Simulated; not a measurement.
# YS3: which structure is lowest, part 3 of 4

Which of 2 starting structures gives the lowest energy for YS3? Each is relaxed alike.

DFT PBE, scalar-relativistic, plane waves, PAW.

## Step 8: Probe: one point at the start (candidate B)

Contents of input.yaml:

```yaml
crystal:
  lattice:
    - [0.0, 3.7162141779, 3.7162141779]
    - [3.7162141779, 0.0, 3.7162141779]
    - [3.7162141779, 3.7162141779, 0.0]
  atoms:
    - { symbol: "Y", position: [0.0, 0.0, 0.0] }
    - { symbol: S, position: [0.5, 0.5, 0.5] }
    - { symbol: S, position: [0.25, 0.25, 0.25] }
    - { symbol: S, position: [0.75, 0.75, 0.75] }
basis:
  ecutwfc: 420
kpoints:
  mp_grid: { grid: [4, 4, 4] }
hamiltonian:
  xc: pbe
scf:
  occupations: { method: gaussian, width: 0.1 }
  lower_state_search: "off"
output:
  forces: true
  stress: true
  eigenvalues: true
```

Command:

```console
$ dft run input.yaml --threads 1 --pin off --max-ram 2560MiB --backend cpu --events-out ev --progress --plain --runs-dir out
```

Output, cut to the lines that bear on the results:

```text
Warning: RAYON_NUM_THREADS=1 ignored (pool sized by the plan → 1); use --threads N
[...]
Pseudopotentials: kind: paw
Pseudopotential: Y, paw, valence charge 11, recommended cutoff 420 eV (normal), Y.paw
Pseudopotential: S, paw, valence charge 6, recommended cutoff 420 eV (normal), S.paw
Functional definition: PBE
[...]
Crystal: 4 atoms, lattice volume = 102.644 Å³
[...]
  atom   4  S     -0.00000000     0.00000000    -0.00000000
[...]
--- Stress (GPa, compression-positive) ---
      -12.164845      -0.000000      -0.000000
       -0.000000     -12.164845       0.000000
        0.000000      -0.000000     -12.164845
  P = ⅓ Tr σ = -12.1648 GPa (-121.648 kbar)
--- Band table (eV; the first three rows and the last of 8) ---
  k-point 0: bands = ["-38.1009", "-17.9319", "-17.9319", "-17.9319", "-7.1758", "-5.2190", "-4.8617", "2.8407", "2.8407", "2.8407", "3.3789", "3.3789", "3.3789", "5.5531", "5.5531", "5.5531", "7.4028", "7.4028", "9.1582"]
[...]
```

Run time: 1.2 s. Hardware: 1 thread of Arm Neoverse V2, shared host; peak memory 0.31 GiB.

From the probe: pressure -12.2 GPa, largest force 0.00 eV/Å, gap on this mesh none (metal). With stress or forces this large, a rough relaxation on a coarse mesh goes ahead of the careful one.

## Step 9: A loose first relaxation (candidate B)

Changes to input.yaml since step 8:

```diff
@@ -23 +23,6 @@
   eigenvalues: true
+relax:
+  adjacent_minimum: "off"
+  f_tol: 0.04
+  max_steps: 70
+  cell: { stress_tol: 0.4 }
```

Command:

```console
$ dft run input.yaml --threads 1 --pin off --max-ram 2560MiB --backend cpu --events-out ev --progress --plain --runs-dir out
```

Output:

```text
Warning: RAYON_NUM_THREADS=1 ignored (pool sized by the plan → 1); use --threads N
[... 9 set-up lines as earlier in the session ...]
Crystal: 4 atoms, lattice volume = 102.644 Å³
Basis set: ecut = 420 eV, 1989 PW (Γ), exchange–correlation on 72×72×72 points (8 copies of the dense FFT grid, shifted against one another)
Bands: 19, of which v1, the nominal top of the filled ones, is band 15 counted from 1 (14 counted from 0)
Symmetry: 48 space group operations
Space group: Fm-3m (ITA 225), of the structure as read, at distance tolerance 4.7e-5 Å
k-points: 8 of 64
[... 8 set-up lines as earlier in the session ...]
SCF iter   1: F=—  HF=-6555.455157 eV  |F-HF|=—  |Δ(HF+E_count)|=         —  Δρ=2.68e-3  dr2=1.80e-2  ethr=1.77e-3  ⟨swp⟩=6.5  Hψ=684  notcnv=0
preconditioner: auto → Kerker (q_TF=auto, 2.210 Å⁻¹)  [metal: Δε(μ)=0.013 eV  Ē_g=6.613 eV  σ=0.100 eV  W_gap=0.07  n_scr=14 (ndim 8)  ℏωp=16.8 eV  f_vac=0.000  D(μ)=14.15/eV (n_scr^D=180)]
SCF iter   2: F=—  HF=-6555.454049 eV  |F-HF|=—  |Δ(HF+E_count)|=   1.11e-3  Δρ=1.40e-3  dr2=5.11e-3  ethr=6.22e-5  ⟨swp⟩=1.1  Hψ=217  notcnv=0
SCF iter   3: F=—  HF=-6555.453660 eV  |F-HF|=—  |Δ(HF+E_count)|=   3.89e-4  Δρ=2.59e-4  dr2=8.64e-5  ethr=1.76e-5  ⟨swp⟩=2.1  Hψ=224  notcnv=0
SCF iter   4: F=—  HF=-6555.453590 eV  |F-HF|=—  |Δ(HF+E_count)|=   6.99e-5  Δρ=5.20e-5  dr2=4.25e-6  ethr=2.98e-7  ⟨swp⟩=2.5  Hψ=262  notcnv=0
SCF iter   5: F=—  HF=-6555.453590 eV  |F-HF|=—  |Δ(HF+E_count)|=   2.04e-7  Δρ=1.44e-5  dr2=1.92e-7  ethr=1.47e-8  ⟨swp⟩=2.1  Hψ=229  notcnv=0
SCF iter   6: F=-6555.453590 eV  HF=-6555.453590 eV  |F-HF|=4.61e-9  |Δ(HF+E_count)|=   1.69e-7  Δρ=2.57e-6  dr2=6.97e-9  ethr=3.45e-10  ⟨swp⟩=5.0  Hψ=659  notcnv=0
SCF 1 converged in 6 iterations: F = -6555.453590 eV  dr2 = 6.97e-9
relax step   1: F+E_penalty+E_count = -6555.45358988 eV  Δ(F+E_penalty+E_count) = +0.000e0 eV  max|allowed force component| = 1.156e-18 eV/Å  Δτ_max = 0.0000 Å  P = -12.165 GPa  Ω = 102.644 Å³  (6 SCF iters, dr2 threshold 1.00e-7 eV, accepted)
Crystal: 4 atoms, lattice volume = 88.352 Å³
Basis set: ecut = 420 eV, 1759 PW (Γ), exchange–correlation on 72×72×72 points (8 copies of the dense FFT grid, shifted against one another)
[... 2 set-up lines as earlier in the session ...]
iter 1 solved again at ethr=9.82e-4 eV; its pass at ethr=3.10e-3 eV (dr2=2.85e-1 eV) is discarded
SCF iter   1: F=—  HF=-6556.457772 eV  |F-HF|=—  |Δ(HF+E_count)|=         —  Δρ=9.93e-3  dr2=2.84e-1  ethr=9.82e-4  ⟨swp⟩=1.0  Hψ=953  notcnv=0
preconditioner: auto → none  [insulator: Δε(μ)=0.164 eV  Ē_g=7.061 eV  σ=0.100 eV  W_gap=0.57  n_scr=14 (ndim 8)  ℏωp=18.1 eV  f_vac=0.000  D(μ)=12.31/eV (n_scr^D=168)  ε∞_Penn≈7.6]
SCF iter   2: F=—  HF=-6556.395252 eV  |F-HF|=—  |Δ(HF+E_count)|=   6.25e-2  Δρ=3.35e-3  dr2=2.37e-2  ethr=9.81e-4  ⟨swp⟩=2.4  Hψ=225  notcnv=0
SCF iter   3: F=—  HF=-6556.391051 eV  |F-HF|=—  |Δ(HF+E_count)|=   4.20e-3  Δρ=8.63e-4  dr2=1.15e-3  ethr=8.17e-5  ⟨swp⟩=1.2  Hψ=156  notcnv=0
SCF iter   4: F=—  HF=-6556.391045 eV  |F-HF|=—  |Δ(HF+E_count)|=   6.86e-6  Δρ=2.13e-4  dr2=2.10e-5  ethr=3.98e-6  ⟨swp⟩=2.1  Hψ=207  notcnv=0
SCF iter   5: F=—  HF=-6556.391099 eV  |F-HF|=—  |Δ(HF+E_count)|=   5.46e-5  Δρ=2.85e-5  dr2=5.20e-7  ethr=7.25e-8  ⟨swp⟩=2.1  Hψ=263  notcnv=0
SCF iter   6: F=-6556.391100 eV  HF=-6556.391100 eV  |F-HF|=4.05e-9  |Δ(HF+E_count)|=   4.00e-7  Δρ=5.77e-6  dr2=1.41e-8  ethr=1.38e-9  ⟨swp⟩=5.9  Hψ=659  notcnv=0
SCF 2 converged in 6 iterations: F = -6556.391100 eV  dr2 = 1.41e-8
relax step   2: F+E_penalty+E_count = -6556.39109952 eV  Δ(F+E_penalty+E_count) = -9.375e-1 eV  max|allowed force component| = 3.354e-17 eV/Å  Δτ_max = 0.0000 Å  P = -8.159 GPa  Ω = 88.352 Å³  energy of the carried Pulay correction = +1.894e-4 eV  (6 SCF iters, dr2 threshold 4.00e-7 eV, accepted)
Crystal: 4 atoms, lattice volume = 75.453 Å³
Basis set: ecut = 420 eV, 1459 PW (Γ), exchange–correlation on 72×72×72 points (8 copies of the dense FFT grid, shifted against one another)
iter 1 solved again at ethr=1.06e-3 eV; its pass at ethr=3.10e-3 eV (dr2=3.09e-1 eV) is discarded
SCF iter   1: F=—  HF=-6556.814680 eV  |F-HF|=—  |Δ(HF+E_count)|=         —  Δρ=1.16e-2  dr2=3.09e-1  ethr=1.06e-3  ⟨swp⟩=1.0  Hψ=960  notcnv=0
preconditioner: auto → none  [insulator: Δε(μ)=0.108 eV  Ē_g=7.800 eV  σ=0.100 eV  W_gap=0.56  n_scr=14 (ndim 8)  ℏωp=19.6 eV  f_vac=0.000  D(μ)=7.70/eV (n_scr^D=112)  ε∞_Penn≈7.3]
SCF iter   2: F=—  HF=-6556.739149 eV  |F-HF|=—  |Δ(HF+E_count)|=   7.55e-2  Δρ=3.89e-3  dr2=2.59e-2  ethr=1.06e-3  ⟨swp⟩=2.6  Hψ=225  notcnv=0
SCF iter   3: F=—  HF=-6556.733528 eV  |F-HF|=—  |Δ(HF+E_count)|=   5.62e-3  Δρ=9.81e-4  dr2=1.08e-3  ethr=8.93e-5  ⟨swp⟩=2.1  Hψ=205  notcnv=0
SCF iter   4: F=—  HF=-6556.733479 eV  |F-HF|=—  |Δ(HF+E_count)|=   4.92e-5  Δρ=2.13e-4  dr2=1.45e-5  ethr=3.73e-6  ⟨swp⟩=2.6  Hψ=213  notcnv=0
SCF iter   5: F=—  HF=-6556.733521 eV  |F-HF|=—  |Δ(HF+E_count)|=   4.15e-5  Δρ=2.89e-5  dr2=3.55e-7  ethr=5.01e-8  ⟨swp⟩=2.0  Hψ=262  notcnv=0
SCF iter   6: F=-6556.733521 eV  HF=-6556.733521 eV  |F-HF|=3.61e-9  |Δ(HF+E_count)|=   3.63e-7  Δρ=3.31e-6  dr2=3.11e-9  ethr=1.22e-9  ⟨swp⟩=2.6  Hψ=641  notcnv=0
SCF 3 converged in 6 iterations: F = -6556.733521 eV  dr2 = 3.11e-9
relax step   3: F+E_penalty+E_count = -6556.73352095 eV  Δ(F+E_penalty+E_count) = -3.424e-1 eV  max|allowed force component| = 6.650e-17 eV/Å  Δτ_max = 0.0000 Å  P = +0.924 GPa  Ω = 75.453 Å³  energy of the carried Pulay correction = +3.865e-4 eV  (6 SCF iters, dr2 threshold 4.00e-7 eV, accepted)
Crystal: 4 atoms, lattice volume = 76.589 Å³
iter 1 solved again at ethr=1.10e-5 eV; its pass at ethr=3.10e-3 eV (dr2=3.20e-3 eV) is discarded
SCF iter   1: F=—  HF=-6556.736783 eV  |F-HF|=—  |Δ(HF+E_count)|=         —  Δρ=1.17e-3  dr2=3.25e-3  ethr=1.10e-5  ⟨swp⟩=1.0  Hψ=796  notcnv=0
preconditioner: auto → Kerker (q_TF=auto, 2.321 Å⁻¹)  [metal: Δε(μ)=0.089 eV  Ē_g=7.941 eV  σ=0.100 eV  W_gap=0.47  n_scr=14 (ndim 8)  ℏωp=19.4 eV  f_vac=0.000  D(μ)=9.78/eV (n_scr^D=136)]
SCF iter   2: F=—  HF=-6556.736255 eV  |F-HF|=—  |Δ(HF+E_count)|=   5.28e-4  Δρ=7.12e-4  dr2=1.24e-3  ethr=1.10e-5  ⟨swp⟩=1.0  Hψ=152  notcnv=0
SCF iter   3: F=—  HF=-6556.735920 eV  |F-HF|=—  |Δ(HF+E_count)|=   3.35e-4  Δρ=1.31e-4  dr2=1.48e-5  ethr=4.27e-6  ⟨swp⟩=2.0  Hψ=179  notcnv=0
SCF iter   4: F=—  HF=-6556.735945 eV  |F-HF|=—  |Δ(HF+E_count)|=   2.51e-5  Δρ=2.13e-5  dr2=2.10e-7  ethr=5.12e-8  ⟨swp⟩=2.6  Hψ=277  notcnv=0
iter 5 did not close the SCF: its close was put off for the readings that it lacked (scf_convergence_deferred on its scf_iter line)
SCF iter   5: F=-6556.735945 eV  HF=-6556.735945 eV  |F-HF|=5.81e-9  |Δ(HF+E_count)|=   1.00e-7  Δρ=3.62e-6  dr2=6.75e-9  ethr=7.23e-10  ⟨swp⟩=2.6  Hψ=271  notcnv=0
SCF iter   6: F=-6556.735945 eV  HF=-6556.735945 eV  |F-HF|=6.18e-11  |Δ(HF+E_count)|=   7.69e-9  Δρ=7.25e-7  dr2=3.02e-10  ethr=2.33e-11  ⟨swp⟩=1.0  Hψ=452  notcnv=0
SCF 4 converged in 6 iterations: F = -6556.735945 eV  dr2 = 3.02e-10
relax step   4: F+E_penalty+E_count = -6556.73594518 eV  Δ(F+E_penalty+E_count) = -2.424e-3 eV  max|allowed force component| = 1.850e-17 eV/Å  Δτ_max = 0.0000 Å  P = -0.220 GPa  Ω = 76.589 Å³  energy of the carried Pulay correction = +3.680e-4 eV  (6 SCF iters, dr2 threshold 4.00e-7 eV, accepted)
Basis set: ecut = 420 eV, 1459 PW (Γ), exchange–correlation on 64×64×64 points (8 copies of the dense FFT grid, shifted against one another)
[... 1 set-up line as earlier in the session ...]
iter 1 solved again at ethr=1.13e-6 eV; its pass at ethr=3.10e-3 eV (dr2=3.29e-4 eV) is discarded
SCF iter   1: F=—  HF=-6556.735424 eV  |F-HF|=—  |Δ(HF+E_count)|=         —  Δρ=8.19e-5  dr2=3.90e-7  ethr=1.13e-6  ⟨swp⟩=3.1  Hψ=1045  notcnv=0
eigensolver tolerance schedule: the retry pair's looser diagonalisation over-reported the residual by 843.26 of it (diagonalisation noise at 0.45 of the residual, at the tolerance the schedule requests for it); recorded, not acted on — ethr = c·dr2/N_el stays at c = 1.0e-1
preconditioner: auto → Kerker (q_TF=auto, 2.321 Å⁻¹)  [metal: Δε(μ)=0.090 eV  Ē_g=7.921 eV  σ=0.100 eV  W_gap=0.48  n_scr=14 (ndim 8)  ℏωp=19.4 eV  f_vac=0.000  D(μ)=9.62/eV (n_scr^D=136)]
SCF iter   2: F=—  HF=-6556.735328 eV  |F-HF|=—  |Δ(HF+E_count)|=   9.65e-5  Δρ=4.29e-5  dr2=1.08e-7  ethr=1.34e-9  ⟨swp⟩=2.2  Hψ=250  notcnv=0
iter 3 did not close the SCF: its close was put off for the readings that it lacked (scf_convergence_deferred on its scf_iter line)
SCF iter   3: F=-6556.735328 eV  HF=-6556.735328 eV  |F-HF|=2.46e-10  |Δ(HF+E_count)|=   7.22e-7  Δρ=8.55e-7  dr2=1.66e-10  ethr=3.72e-10  ⟨swp⟩=2.0  Hψ=228  notcnv=0
iter 4 did not close the SCF: its close was put off for the readings that it lacked (scf_convergence_deferred on its scf_iter line)
SCF iter   4: F=-6556.735328 eV  HF=-6556.735328 eV  |F-HF|=2.36e-11  |Δ(HF+E_count)|=  3.64e-10  Δρ=3.01e-7  dr2=2.86e-11  ethr=1.00e-12  ⟨swp⟩=2.6  Hψ=288  notcnv=0
iter 5 did not close the SCF: its close was put off for the readings that it lacked (scf_convergence_deferred on its scf_iter line)
SCF iter   5: F=-6556.735328 eV  HF=-6556.735328 eV  |F-HF|=0.00e0  |Δ(HF+E_count)|=  2.91e-11  Δρ=3.61e-8  dr2=7.33e-13  ethr=1.00e-12  ⟨swp⟩=1.0  Hψ=152  notcnv=0
iter 6 did not close the SCF: its close was put off for the readings that it lacked (scf_convergence_deferred on its scf_iter line)
SCF iter   6: F=-6556.735328 eV  HF=-6556.735328 eV  |F-HF|=0.00e0  |Δ(HF+E_count)|=  1.82e-12  Δρ=7.28e-9  dr2=3.85e-14  ethr=1.00e-12  ⟨swp⟩=1.0  Hψ=152  notcnv=0
SCF iter   7: F=-6556.735328 eV  HF=-6556.735328 eV  |F-HF|=0.00e0  |Δ(HF+E_count)|=    0.00e0  Δρ=1.12e-9  dr2=1.26e-15  ethr=1.00e-12  ⟨swp⟩=1.0  Hψ=336  notcnv=0
SCF 5 converged in 7 iterations: F = -6556.735328 eV  dr2 = 1.26e-15
relax step   5: F+E_penalty+E_count = -6556.73532838 eV  Δ(F+E_penalty+E_count) = +6.168e-4 eV  max|allowed force component| = 2.082e-17 eV/Å  Δτ_max = 0.0000 Å  P = -0.218 GPa  Ω = 76.589 Å³  stress off target by 2.18e-1 GPa  SCF on the basis re-selected at this cell (its energy is not comparable with the rows above)  (7 SCF iters)
basis re-selected at this cell: Δ(F+E_penalty+E_count) = +6.168e-4 eV, ΔP = +0.002 GPa vs the last step (what re-selecting the basis moved, of the pressure what is left beyond the Pulay correction that the steps carried, after the strain that the cell walked since its last selection, with what the two solves' SCF thresholds leave and, on support functions, any second-order correction that the steps lacked; it is no measure of the basis error at this ecutwfc). The dense FFT grid was sized anew with the basis: this SCF ran on 32×32×32 points, the steps before it on 36×36×36, so part of this shift can come from that change (see relax.cell in the input reference). This SCF's stress stands 2.18e-1 GPa from its target on what of the cell is left free (relax.cell.stress_tol is 4.00e-1 GPa) and its largest allowed force component is 2.08e-17 eV/Å (relax.f_tol is 4.00e-2 eV/Å): within both
SCF converged after 7 iterations
Free energy (F): -6556.735328 eV
Harris-Foulkes:  -6556.735328 eV  (|F-HF|=0.00e0)
Internal energy: -6556.687253 eV  (E = F + TS)
E sigma→0 (E₀):  -6556.711291 eV
Entropy (-TS):   -0.048075 eV (-12.019 meV/atom)
Fermi energy:    9.188284 eV
--- Per-component energies (eV) ---
  E_band       = -64.436877
  E_kinetic    = 621.354885
  E_local      = -738.944893  (includes V_loc(G=0)·N_el)
  E_nonlocal   = 136.033460
  E_hartree    = 222.493925
  E_xc         = -463.772350
  E_vxc        = -460.344714  (∫ρ·V_xc dr)
  E_paw        = -4625.628034  (= ΣΔE_a)
  E_vpaw       = -67.523475  (= ΣTr[D̂ρ^β])
  E_aug_tail   = 0.000009  (compensation charges beyond the density's cutoff)
  E_ewald      = -1708.224255
  E_smearing   = -0.048075  (= −TS)
  E_closure    = -0.000000  (closes the sum)
  Σ components = -6556.735328   (vs F -6556.735328, Δ=0.00e0)
--- Forces (eV/Å), atoms counted from 1 ---
  atom   1  Y      0.00000000    -0.00000000     0.00000000
  atom   2  S     -0.00000000     0.00000000    -0.00000000
  atom   3  S      0.00000000     0.00000000     0.00000000
  atom   4  S     -0.00000000    -0.00000000    -0.00000000
  max |Σ_I F_I| component: 9.25e-18 eV/Å
--- Stress (GPa, compression-positive) ---
       -0.217802      -0.000000       0.000000
       -0.000000      -0.217802      -0.000000
        0.000000      -0.000000      -0.217802
  P = ⅓ Tr σ = -0.2178 GPa (-2.178 kbar)
--- Band table (eV; the first three rows and the last of 8) ---
  k-point 0: bands = ["-33.2126", "-13.1727", "-13.1727", "-13.1727", "-5.2698", "-1.8681", "-1.0682", "5.1645", "5.1645", "5.1645", "5.9603", "5.9603", "5.9603", "9.3746", "9.3746", "9.3746", "10.7467", "10.7467", "15.1685"]
  k-point 1: bands = ["-33.2117", "-13.2093", "-13.1764", "-13.1764", "-4.8093", "-2.2909", "-1.5173", "4.8330", "4.8330", "5.1247", "6.3323", "6.3323", "7.7175", "8.4749", "9.0501", "9.0501", "12.0142", "12.0142", "14.2902"]
  k-point 2: bands = ["-33.2108", "-13.2447", "-13.1800", "-13.1800", "-3.9749", "-3.1801", "-1.7938", "4.5578", "4.5578", "5.2942", "6.8279", "6.8279", "7.8441", "8.6901", "8.6901", "9.6864", "13.1944", "13.4239", "13.4239"]
  k-point 7: bands = ["-33.2102", "-13.2181", "-13.2181", "-13.1934", "-3.3588", "-2.8972", "-2.8972", "3.4851", "5.4087", "5.4087", "6.4350", "8.1698", "8.7672", "8.8481", "9.2397", "9.2397", "12.4062", "13.0124", "13.6495"]
--- Relaxed structure (4 steps of the walk, 4 accepted, 1 SCFs on fresh bases) ---
  F+E_penalty+E_count = -6556.73532838 eV   max|allowed force component| = 2.082e-17 eV/Å   (the final SCF, on the basis selected at the relaxed cell)
  cell:  # Å, volume = 76.5888 Å³
    - [-7.64305804934338e-35, 3.370635853292341, 3.3706358532923413]
    - [3.370635853292341, 9.426438260856841e-34, 3.3706358532923413]
    - [3.370635853292341, 3.370635853292341, -8.662132455922504e-34]
  atoms:
    - { symbol: Y, position: [-4.0353361100851296e-35, 6.923503091885189e-35, 6.545612084920697e-35] }
    - { symbol: S, position: [0.5, 0.5, 0.5000000000000002] }
    - { symbol: S, position: [0.25, 0.25, 0.2500000000000001] }
    - { symbol: S, position: [0.75, 0.75, 0.75] }
```

Run time: 5.9 s. Hardware: 1 thread of Arm Neoverse V2, shared host; peak memory 0.33 GiB.

Step by step:

```
step  energy from step 1 (eV/cell)  largest force component (eV/Å)  pressure (GPa)  volume (Å³)
   1                        0.0000                          0.0000          -12.16       102.64
   2                       -0.9375                          0.0000           -8.16        88.35
   3                       -1.2799                          0.0000            0.92        75.45
   4                       -1.2824                          0.0000           -0.22        76.59
   5                       -1.2817                          0.0000           -0.22        76.59
```

Step 1 is the start. Step 5 repeats the geometry before it on a plane-wave basis chosen anew for that cell, so its energy need not be comparable with the rows above.

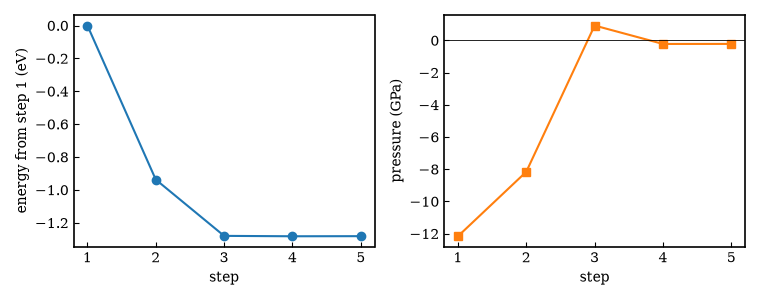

Energy and pressure along the relaxation.

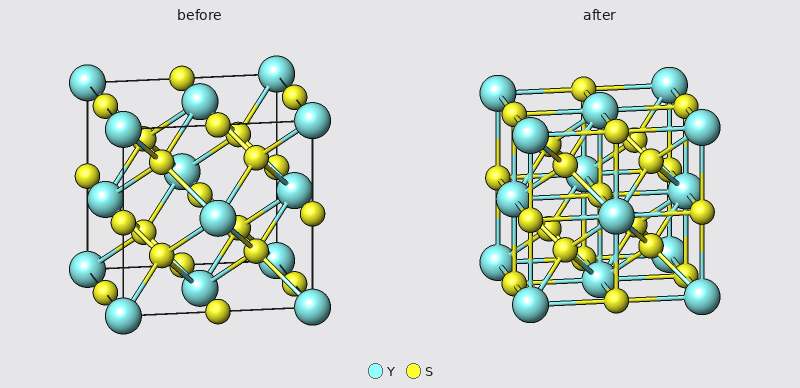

Before and after, at one scale.

Lengths and angles in the start's conventional setting:

|  | before | after | change |
| --- | --- | --- | --- |
| a (Å) | 7.432 | 6.741 | -9.3 % |
| b (Å) | 7.432 | 6.741 | -9.3 % |
| c (Å) | 7.432 | 6.741 | -9.3 % |
| volume (Å³/atom) | 25.66 | 19.15 | -25.4 % |
| shortest distance (Å) | 3.218 | 2.919 | -9.3 % |
| space group (0.01 Å) | Fm-3m | Fm-3m | same |

The run keeps the 48 symmetry operations of the start, so it could not have lowered the symmetry.

(Part 3 of 4 ends here.)
